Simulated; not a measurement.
**Nudged elastic band of C₄H₆S**

System: C₄H₆S.
Method: RKS PBE-D4/def2-SVP.

It belongs to a series of runs on one base structure; here: band between the two ends.

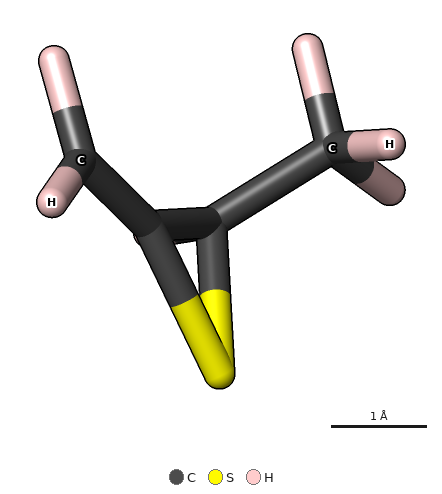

Fig. 1: The starting structure (stick view, seen at a tilt). Bond lengths as drawn: C–C 1.34 to 1.51 Å, C–H 1.10 to 1.11 Å and C–S 1.75 to 1.88 Å.

### Input
```yaml
crystal:
  periodic: [false, false, false]
  atoms:
    - { symbol: C, position_ang: [-0.599047, 1.459569, 1.310604] }
    - { symbol: C, position_ang: [0.135109, 0.412374, 0.916419] }
    - { symbol: S, position_ang: [1.718652, -0.324246, 1.051194] }
    - { symbol: C, position_ang: [0.170455, -0.797983, 0.096869] }
    - { symbol: C, position_ang: [0.200379, -0.736144, -1.412769] }
    - { symbol: H, position_ang: [-1.638178, 1.563173, 0.962077] }
    - { symbol: H, position_ang: [-0.193265, 2.228094, 1.984251] }
    - { symbol: H, position_ang: [-0.320172, -1.695783, 0.521448] }
    - { symbol: H, position_ang: [0.727581, 0.172893, -1.760955] }
    - { symbol: H, position_ang: [0.702453, -1.626272, -1.842175] }
    - { symbol: H, position_ang: [-0.838667, -0.712574, -1.806464] }
basis:
  gaussian: { orbitals: def2-SVP }
hamiltonian:
  xc: pbe
  dispersion: d4
neb:
  order_check: false
  images: 5
  f_tol: 0.05
  max_iterations: 60
  final_atoms:
    - { symbol: C, position_ang: [-0.90740386, 1.69451067, 1.30264483] }
    - { symbol: C, position_ang: [-0.31010043, 0.6880988, 0.69935533] }
    - { symbol: S, position_ang: [1.44746979, -1.31607788, 1.04513555] }
    - { symbol: C, position_ang: [0.31151618, -0.30617037, 0.084612] }
    - { symbol: C, position_ang: [0.20967757, -0.58393763, -1.39420481] }
    - { symbol: H, position_ang: [-1.93135462, 1.6003944, 1.70736985] }
    - { symbol: H, position_ang: [-0.40848466, 2.67191228, 1.43335912] }
    - { symbol: H, position_ang: [1.09324335, -2.50668713, 0.4763338] }
    - { symbol: H, position_ang: [1.20685652, -0.50355654, -1.87453323] }
    - { symbol: H, position_ang: [-0.15906248, -1.61717562, -1.57373014] }
    - { symbol: H, position_ang: [-0.48705737, 0.12179003, -1.8858433] }
  initial_path:
    images:
      - { positions_ang: [[-0.599047, 1.459569, 1.310604], [0.135109, 0.412374, 0.916419], [1.718652, -0.324246, 1.051194], [0.170455, -0.797983, 0.096869], [0.200379, -0.736144, -1.412769], [-1.638178, 1.563173, 0.962077], [-0.193265, 2.228094, 1.984251], [-0.320172, -1.695783, 0.521448], [0.727581, 0.172893, -1.760955], [0.702453, -1.626272, -1.842175], [-0.838667, -0.712574, -1.806464]] }
      - { positions_ang: [[-0.59380198, 1.45483382, 1.29514838], [0.07067751, 0.40343563, 0.8893426], [1.57404083, -0.38088717, 1.05562863], [0.09291553, -0.77910057, 0.06681406], [0.17464084, -0.71546234, -1.43495086], [-1.6199431, 1.6503019, 0.92848433], [-0.16781242, 2.1943759, 1.98834915], [-0.03270156, -1.78839527, 0.66109362], [0.7414391, 0.1772332, -1.74099393], [0.66463132, -1.61504524, -1.82463407], [-0.83878606, -0.65818886, -1.8637829]] }
      - { positions_ang: [[-0.58855697, 1.45009863, 1.27969276], [0.00624603, 0.39449726, 0.86226621], [1.42942967, -0.43752833, 1.06006325], [0.01537605, -0.76021814, 0.03675912], [0.14890268, -0.69478069, -1.45713273], [-1.6017082, 1.73743081, 0.89489165], [-0.14235983, 2.1606578, 1.9924473], [0.25476887, -1.88100755, 0.80073924], [0.7552972, 0.1815734, -1.72103286], [0.62680964, -1.60381849, -1.80709314], [-0.83890513, -0.60380371, -1.92110181]] }
      - { positions_ang: [[-0.58331195, 1.44536345, 1.26423715], [-0.05818546, 0.3855589, 0.83518981], [1.2848185, -0.4941695, 1.06449788], [-0.06216342, -0.74133572, 0.00670418], [0.12316451, -0.67409903, -1.47931459], [-1.58347331, 1.82455971, 0.86129898], [-0.11690725, 2.12693971, 1.99654545], [0.54223931, -1.97361982, 0.94038486], [0.76915531, 0.1859136, -1.70107179], [0.58898795, -1.59259173, -1.78955221], [-0.83902419, -0.54941857, -1.97842071]] }
      - { positions_ang: [[-0.69134259, 1.52841252, 1.27703971], [-0.14215712, 0.48640553, 0.78991165], [1.3390356, -0.76813896, 1.05804377], [0.06239645, -0.5962806, 0.03267345], [0.1520022, -0.64404523, -1.45094466], [-1.69943374, 1.74983794, 1.1433226], [-0.21409972, 2.30859723, 1.80881668], [0.72590732, -2.15130892, 0.78570117], [0.91505571, -0.04390978, -1.75889227], [0.33963781, -1.60078636, -1.71761152], [-0.72170192, -0.32568237, -1.94756157]] }
      - { positions_ang: [[-0.79937322, 1.6114616, 1.28984227], [-0.22612877, 0.58725217, 0.74463349], [1.39325269, -1.04210842, 1.05158966], [0.18695631, -0.45122548, 0.05864273], [0.18083989, -0.61399143, -1.42257473], [-1.81539418, 1.67511617, 1.42534623], [-0.31129219, 2.49025475, 1.6210879], [0.90957534, -2.32899803, 0.63101748], [1.06095612, -0.27373316, -1.81671275], [0.09028767, -1.60898099, -1.64567083], [-0.60437965, -0.10194617, -1.91670244]] }
      - { positions_ang: [[-0.90740386, 1.69451067, 1.30264483], [-0.31010043, 0.6880988, 0.69935533], [1.44746979, -1.31607788, 1.04513555], [0.31151618, -0.30617037, 0.084612], [0.20967757, -0.58393763, -1.39420481], [-1.93135462, 1.6003944, 1.70736985], [-0.40848466, 2.67191228, 1.43335912], [1.09324335, -2.50668713, 0.4763338], [1.20685652, -0.50355654, -1.87453323], [-0.15906248, -1.61717562, -1.57373014], [-0.48705737, 0.12179003, -1.8858433]] }
```

Machine: 2 threads of Intel Xeon (Granite Rapids), 16 GiB of memory available, shared host.

Run as:
```bash
dft run input.yaml --threads 2 --pin off --max-ram 3072MiB --backend cpu --events-out ev --progress --plain --runs-dir out
```

### Output
```
Engine: dft, x86_64-unknown-linux-gnu
Functional definition: PBE
  parameter kappa = 0.804
  parameter beta = 0.06672455060314922
  exchange = pbe_x(kappa = kappa, mu = beta*pi^2/3)
  correlation = pbe_c(beta = beta)
1185 factors; their error is unknown
mean field evaluation 1: about -15045.4508 eV, gradient 8.1e1 eV
mean field evaluation 2: about -14994.5090 eV, gradient 1.5e2 eV
mean field evaluation 4: about -15062.5023 eV, gradient 1.5e1 eV
mean field evaluation 8: about -15063.1626 eV, gradient 1.1e-1 eV
mean field evaluation 16: about -15063.0946 eV, gradient 2.4e-3 eV
mean field -15063.09456114 eV, -553.5585149895 hartree, gradient 3.0e-5 eV, S^2 0.000000; 0 other end points of the search recorded, 0 dependent functions left out
the calculation of the forces begins
reference -15063.09459310 eV, -553.5585161640 hartree; 23, 23 occupied and 81, 81 virtual orbitals, 1185 factors
1185 factors; their error is unknown
mean field evaluation 32: about -15062.6425 eV, gradient 4.2e-2 eV
mean field -15062.64247669 eV, -553.5419011925 hartree, gradient 1.8e-5 eV, S^2 0.000000; 0 other end points of the search recorded, 0 dependent functions left out
[... from here on the field's lines of each further geometry are left out, up to the last ...]
NEB iter   1: max|band force component| = 9.569e0 eV/Å  barrier→ = 4.8558 eV  barrier← = 4.3950 eV  Δτ_max = 0.1980 Å  (248 SCF iters)
NEB iter   2: max|band force component| = 5.348e0 eV/Å  barrier→ = 4.3461 eV  barrier← = 3.8853 eV  Δτ_max = 0.1966 Å  (169 SCF iters)
NEB iter   3: max|band force component| = 2.679e0 eV/Å  barrier→ = 3.4983 eV  barrier← = 3.0375 eV  Δτ_max = 0.1953 Å  (179 SCF iters)
NEB iter   4: max|band force component| = 2.599e0 eV/Å  barrier→ = 3.2009 eV  barrier← = 2.7400 eV  Δτ_max = 0.1006 Å  (167 SCF iters)
NEB iter   5: max|band force component| = 2.301e0 eV/Å  barrier→ = 2.9182 eV  barrier← = 2.4574 eV  Δτ_max = 0.1049 Å  (153 SCF iters)
NEB iter   6: max|band force component| = 2.230e0 eV/Å  barrier→ = 2.9135 eV  barrier← = 2.4527 eV  Δτ_max = 0.1004 Å  (160 SCF iters)
NEB iter   7: max|band force component| = 2.101e0 eV/Å  barrier→ = 2.9355 eV  barrier← = 2.4746 eV  Δτ_max = 0.1000 Å  (157 SCF iters)
NEB iter   8: max|band force component| = 1.581e0 eV/Å  barrier→ = 2.9175 eV  barrier← = 2.4567 eV  Δτ_max = 0.0996 Å  (153 SCF iters)
NEB iter   9: max|band force component| = 8.084e-1 eV/Å  barrier→ = 2.8363 eV  barrier← = 2.3755 eV  Δτ_max = 0.1002 Å  (155 SCF iters)
NEB iter  10: max|band force component| = 6.404e-1 eV/Å  barrier→ = 2.7640 eV  barrier← = 2.3031 eV  Δτ_max = 0.1018 Å  (154 SCF iters)
NEB iter  11: max|band force component| = 3.892e-1 eV/Å  barrier→ = 2.7768 eV  barrier← = 2.3160 eV  CI = image 2  Δτ_max = 0.1008 Å  (155 SCF iters)
NEB iter  12: max|band force component| = 5.526e-1 eV/Å  barrier→ = 2.8196 eV  barrier← = 2.3587 eV  CI = image 2  Δτ_max = 0.0500 Å  (154 SCF iters)
NEB iter  13: max|band force component| = 3.084e-1 eV/Å  barrier→ = 2.8312 eV  barrier← = 2.3704 eV  CI = image 2  Δτ_max = 0.0999 Å  (156 SCF iters)
NEB iter  14: max|band force component| = 2.472e-1 eV/Å  barrier→ = 2.8299 eV  barrier← = 2.3690 eV  CI = image 2  Δτ_max = 0.0392 Å  (157 SCF iters)
NEB iter  15: max|band force component| = 1.594e-1 eV/Å  barrier→ = 2.8226 eV  barrier← = 2.3618 eV  CI = image 2  Δτ_max = 0.0501 Å  (159 SCF iters)
NEB iter  16: max|band force component| = 1.309e-1 eV/Å  barrier→ = 2.8149 eV  barrier← = 2.3541 eV  CI = image 2  Δτ_max = 0.0315 Å  (158 SCF iters)
NEB iter  17: max|band force component| = 1.551e-1 eV/Å  barrier→ = 2.8136 eV  barrier← = 2.3528 eV  CI = image 2  Δτ_max = 0.0158 Å  (158 SCF iters)
NEB iter  18: max|band force component| = 6.596e-2 eV/Å  barrier→ = 2.8127 eV  barrier← = 2.3519 eV  CI = image 2  Δτ_max = 0.0313 Å  (160 SCF iters)
NEB iter  19: max|band force component| = 1.683e-1 eV/Å  barrier→ = 2.8120 eV  barrier← = 2.3512 eV  CI = image 2  Δτ_max = 0.0158 Å  (157 SCF iters)
NEB iter  20: max|band force component| = 5.937e-2 eV/Å  barrier→ = 2.8116 eV  barrier← = 2.3508 eV  CI = image 2  Δτ_max = 0.0316 Å  (153 SCF iters)
NEB iter  21: max|band force component| = 3.107e-1 eV/Å  barrier→ = 2.8115 eV  barrier← = 2.3507 eV  CI = image 2  Δτ_max = 0.0158 Å  (158 SCF iters)
NEB iter  22: max|band force component| = 1.188e-1 eV/Å  barrier→ = 2.8114 eV  barrier← = 2.3506 eV  CI = image 2  Δτ_max = 0.0316 Å  (163 SCF iters)
NEB iter  23: max|band force component| = 1.282e-1 eV/Å  barrier→ = 2.8114 eV  barrier← = 2.3506 eV  CI = image 2  Δτ_max = 0.0158 Å  (137 SCF iters)
the calculation of the forces begins
reference -15062.59670248 eV, -553.5402190216 hartree; 23, 23 occupied and 81, 81 virtual orbitals, 1185 factors
1185 factors; their error is unknown
mean field evaluation 1056: about -14965.9038 eV, gradient 1.7e2 eV
mean field -15060.27729077 eV, -553.4549822132 hartree, gradient 1.6e-5 eV, S^2 0.000000; 1 other end points of the search recorded, 0 dependent functions left out
the calculation of the forces begins
reference -15060.27732228 eV, -553.4549833710 hartree; 23, 23 occupied and 81, 81 virtual orbitals, 1185 factors
NEB iter  24: max|band force component| = 3.593e-2 eV/Å  barrier→ = 2.8114 eV  barrier← = 2.3506 eV  CI = image 2  Δτ_max = 0.0000 Å  (293 SCF iters)
```

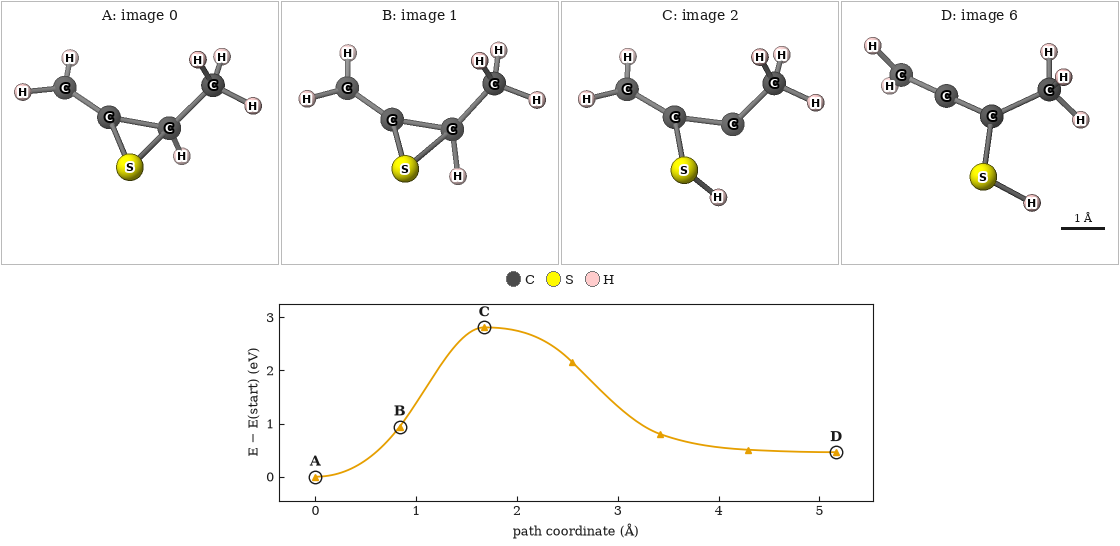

Fig. 2: Images of the last band (counted from 0; ball-and-stick, seen at a tilt) above the energy along the path; the line is a cubic interpolation that uses the forces. The highest image is number 2, 2.811 eV above the start and 2.351 eV above the end (the climbing image); the end lies 0.461 eV above the start. The path is 5.17 Å long. The band converged in 24 iterations.

```
Total energy: -15060.52564840 eV, -553.4641091879 hartree
Atom 0 at    -0.616440     1.446063     1.233524 Å, force    -0.001751     0.000385     0.000404 eV/Å
Atom 1 at    -0.107829     0.278650     0.795791 Å, force    -0.000350    -0.001700    -0.004828 eV/Å
Atom 2 at     1.451435    -0.526995     1.307973 Å, force    -0.001137    -0.000331     0.000651 eV/Å
Atom 3 at    -0.238840    -0.813728    -0.090350 Å, force     0.000778     0.001420    -0.002067 eV/Å
Atom 4 at     0.122780    -0.668003    -1.524032 Å, force    -0.000140    -0.001564     0.003468 eV/Å
Atom 5 at    -1.544838     1.834873     0.789581 Å, force     0.000407     0.000640     0.000681 eV/Å
Atom 6 at    -0.136207     2.013517     2.040955 Å, force     0.000803    -0.000831     0.000462 eV/Å
Atom 7 at     0.708987    -1.716776     1.239669 Å, force     0.002038     0.000756     0.001724 eV/Å
Atom 8 at     0.804531     0.175092    -1.781280 Å, force     0.000322    -0.000204    -0.000021 eV/Å
Atom 9 at     0.484122    -1.612379    -1.978536 Å, force    -0.000417     0.000064    -0.000418 eV/Å
Atom 10 at    -0.862402    -0.467213    -2.012795 Å, force    -0.000553     0.001366    -0.000055 eV/Å
Dipole moment:     0.097044     0.051994    -0.152206 e Å
this run last wrote the band of iteration 24 to [file]
```

### The last band as extended XYZ (Å, eV, eV/Å)
```
11
Properties=species:S:1:pos:R:3:forces:R:3 image=0 energy=-15063.33702
C    -0.5990    1.4596    1.3106   -0.0019   0.0021   0.0016
C     0.1351    0.4124    0.9164   -0.0025  -0.0018   0.0021
S     1.7187   -0.3242    1.0512    0.0025  -0.0005  -0.0007
C     0.1705   -0.7980    0.0969   -0.0036   0.0022  -0.0018
C     0.2004   -0.7361   -1.4128    0.0018  -0.0024   0.0002
H    -1.6382    1.5632    0.9621    0.0009   0.0008  -0.0012
H    -0.1933    2.2281    1.9843   -0.0007  -0.0022  -0.0025
H    -0.3202   -1.6958    0.5214    0.0048  -0.0005   0.0002
H     0.7276    0.1729   -1.7610    0.0012  -0.0020   0.0008
H     0.7025   -1.6263   -1.8422   -0.0037   0.0015  -0.0001
H    -0.8387   -0.7126   -1.8065    0.0012   0.0028   0.0014
11
Properties=species:S:1:pos:R:3:forces:R:3 image=1 energy=-15062.39258
C    -0.6456    1.4461    1.2446   -0.0841   0.0057   0.0382
C    -0.0204    0.3079    0.9211    0.2887   0.0938   0.4280
S     1.6055   -0.3040    1.2368    0.4751   0.6949  -0.2101
C     0.0690   -0.8641    0.0737    1.0215  -0.1651   0.5425
C     0.1327   -0.7276   -1.4456    0.0506  -0.1877   0.2603
H    -1.5995    1.7717    0.8076   -0.1424  -0.1696   0.0450
H    -0.1611    2.0824    1.9991   -0.0663   0.2132  -0.1202
H     0.2594   -1.7540    0.7640   -1.6255  -0.1671  -1.6249
H     0.7796    0.1331   -1.7353   -0.0311  -0.1487   0.1804
H     0.5125   -1.6361   -1.9493    0.0923  -0.0726   0.0919
H    -0.8669   -0.5122   -1.8963    0.0213  -0.0968   0.3687
11
Properties=species:S:1:pos:R:3:forces:R:3 image=2 energy=-15060.52562
C    -0.6164    1.4461    1.2335   -0.0018   0.0004   0.0004
C    -0.1078    0.2787    0.7958   -0.0003  -0.0017  -0.0048
S     1.4514   -0.5270    1.3080   -0.0011  -0.0003   0.0007
C    -0.2388   -0.8137   -0.0903    0.0008   0.0014  -0.0021
C     0.1228   -0.6680   -1.5240   -0.0001  -0.0016   0.0035
H    -1.5448    1.8349    0.7896    0.0004   0.0006   0.0007
H    -0.1362    2.0135    2.0410    0.0008  -0.0008   0.0005
H     0.7090   -1.7168    1.2397    0.0020   0.0008   0.0017
H     0.8045    0.1751   -1.7813    0.0003  -0.0002   0.0000
H     0.4841   -1.6124   -1.9785   -0.0004   0.0001  -0.0004
H    -0.8624   -0.4672   -2.0128   -0.0006   0.0014  -0.0001
11
Properties=species:S:1:pos:R:3:forces:R:3 image=3 energy=-15061.17876
C    -0.7071    1.5506    1.2841   -0.2463   0.2736   0.0918
C    -0.2698    0.4898    0.6402   -0.4122   0.5418  -0.3971
S     1.3563   -0.8964    1.1311   -0.2186  -0.8504  -0.4252
C     0.0267   -0.5932   -0.0793    0.6712   0.5379   0.0460
C     0.1526   -0.6375   -1.5690    0.0863   0.0406  -0.0923
H    -1.7326    1.8494    1.0479   -0.5056   0.0211   0.5970
H    -0.0748    2.1443    1.9543    0.1130   0.3747  -0.2661
H     0.8181   -2.0754    1.4889    0.3121  -0.8405   0.6619
H     0.8420    0.1636   -1.9048    0.0855  -0.0566  -0.3142
H     0.4988   -1.6135   -1.9590    0.0660  -0.0437   0.0876
H    -0.8449   -0.4385   -2.0140    0.0485   0.0016   0.0107
11
Properties=species:S:1:pos:R:3:forces:R:3 image=4 energy=-15062.53458
C    -0.7848    1.6375    1.2873   -0.0892   0.0971  -0.0011
C    -0.3276    0.6227    0.5902   -0.0596   0.1528  -0.0511
S     1.3752   -1.2353    1.0564    0.0294  -0.2669  -0.0646
C     0.2179   -0.4012   -0.0435    0.1992   0.1598   0.0226
C     0.2098   -0.5841   -1.5459    0.0606   0.0282   0.0426
H    -1.8567    1.7415    1.5012   -0.1431  -0.1106   0.3925
H    -0.0977    2.3992    1.6909   -0.0491   0.2930  -0.3036
H     0.6999   -2.3875    1.3141   -0.0914  -0.2746  -0.1199
H     0.9117    0.1380   -2.0118    0.0673  -0.0575  -0.1088
H     0.5166   -1.6019   -1.8548    0.0279  -0.0258   0.1308
H    -0.7990   -0.3858   -1.9636    0.0480   0.0045   0.0605
11
Properties=species:S:1:pos:R:3:forces:R:3 image=5 energy=-15062.82984
C    -0.8512    1.6834    1.2997   -0.0214   0.0195  -0.0238
C    -0.2894    0.6770    0.6638   -0.0100   0.0016  -0.0104
S     1.4218   -1.3325    1.0271    0.0012  -0.0151  -0.0121
C     0.3047   -0.3235    0.0327   -0.0055  -0.0077   0.0472
C     0.2288   -0.5719   -1.4554    0.0182   0.0122   0.0020
H    -1.8801    1.6184    1.6946    0.0037  -0.0232   0.0426
H    -0.3118    2.6330    1.4634   -0.0127   0.0260  -0.0327
H     0.7844   -2.5272    0.8354    0.0128   0.0046  -0.0584
H     1.0907   -0.1002   -1.9733    0.0274  -0.0386   0.0006
H     0.2713   -1.6563   -1.6814   -0.0318  -0.0099   0.0304
H    -0.7040   -0.1572   -1.8861    0.0180   0.0306   0.0145
11
Properties=species:S:1:pos:R:3:forces:R:3 image=6 energy=-15062.87620
C    -0.9074    1.6945    1.3026   -0.0047  -0.0016  -0.0002
C    -0.3101    0.6881    0.6994   -0.0029   0.0068   0.0058
S     1.4475   -1.3161    1.0451   -0.0112  -0.0055  -0.0046
C     0.3115   -0.3062    0.0846    0.0036  -0.0061   0.0015
C     0.2097   -0.5839   -1.3942    0.0100   0.0046  -0.0035
H    -1.9314    1.6004    1.7074    0.0055  -0.0017   0.0064
H    -0.4085    2.6719    1.4334   -0.0022   0.0021  -0.0089
H     1.0932   -2.5067    0.4763    0.0052   0.0007   0.0034
H     1.2069   -0.5036   -1.8745   -0.0002  -0.0029  -0.0033
H    -0.1591   -1.6172   -1.5737   -0.0009   0.0011   0.0010
H    -0.4871    0.1218   -1.8858   -0.0022   0.0025   0.0024
```

### Results in brief

| quantity | value |
| --- | --- |
| outcome | converged |
| highest image above the start | 2.811 eV |
| highest image above the end | 2.351 eV |
| wall time | 1.8 min (CPU time 3.5 min) |
| peak memory | 0.16 GiB |

### Remarks

Whether the highest image is a saddle point, and of what order, was not checked.
